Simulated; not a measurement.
# Stretching a chain: linear Ca chain

Runs of a linear Ca chain, by PBE; each point is a run of its own.

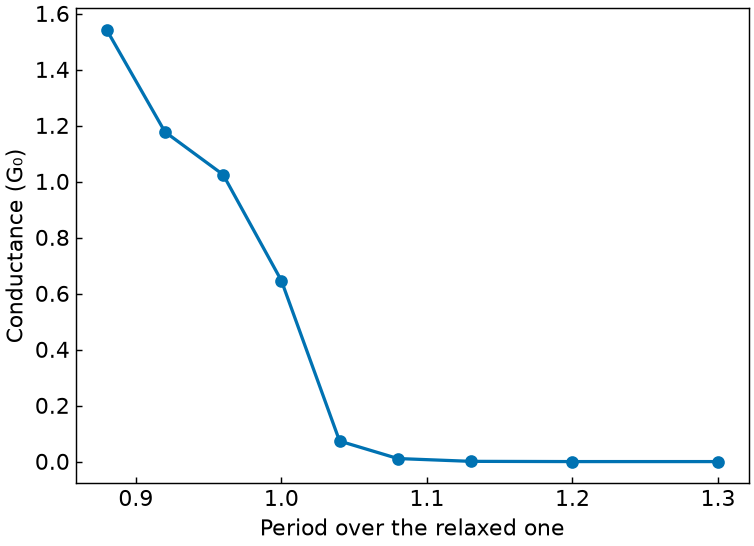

At the relaxed period the conductance is 0.646 G₀; squeezed to 0.88 of it the chain has 1.54 and drawn out to 1.30 it has 1.11 × 10⁻⁷. Single conductances are uncertain: the largest of the program's own error estimates, for resonances and band edges, reaches 26 %, and others add to it. The atoms stay evenly spaced along the axis here, where a real chain might bend, pair up or break. The values count the open channels of a perfect chain, without contacts. Thermal smearing keeps some of them from being whole numbers.

| Period over the relaxed one | Conductance (G₀) |
| --- | --- |
| 0.88 | 1.5 |
| 0.92 | 1.2 |
| 0.96 | 1.0 |
| 1 | 0.65 |
| 1.04 | 0.073 |
| 1.08 | 0.011 |
| 1.13 | 0.00087 |
| 1.2 | 2.2 × 10⁻⁵ |
| 1.3 | 1.1 × 10⁻⁷ |

Unless a measurement is named, the values are calculated.

Measured cost of this study's runs, whether or not they are used above (SCF and transmission, PBE, spin-polarised, Ca, 1 atom, cutoff 420 eV), all on 4 threads of Arm Neoverse V1, shared host:

| k-mesh | wall time |
| --- | --- |
| 1×1×24 | 2.2 min |
| 1×1×23 | 2.3 min |
| 1×1×22 | 2.1 min |
| 1×1×21 | 5.4 min |
| 1×1×20 | 6.7 min |
| 1×1×19 | 6.4 min |
| 1×1×18 | 5.8 min |
| 1×1×17 | 5.7 min |
| 1×1×16 | 6.7 min |
